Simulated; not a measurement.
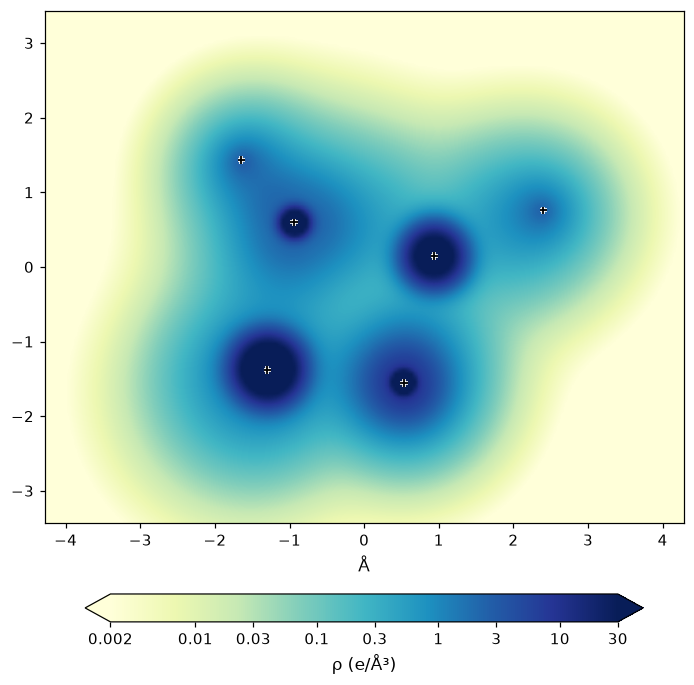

The electron density on a plane through atoms (crosses mark nuclei in the plane).

The calculation used isolated molecule in a Gaussian basis; Kohn-Sham density functional theory, functional PBE0.

Candidates:
A. CH2AlGeO (doublet)
B. BrFHSbSi2
C. HNSi2Sn

Question: Which system is this?

Answer: Candidate A: CH2AlGeO on the molecular plane, which holds C, Al, Ge, O and H. Al–O (1.75 Å): ρ at the midpoint is about 0.84 e/Å³. Ge–O (1.84 Å): ρ is about 0.87 e/Å³ halfway.

Run times: 3 timed runs behind this (inputs of 5 to 6 atoms) needed 4.5 to 13 s of wall time each, on 2 threads of Intel Xeon 6975P-C (Granite Rapids). The hosts were shared with other jobs. The program was a development build.
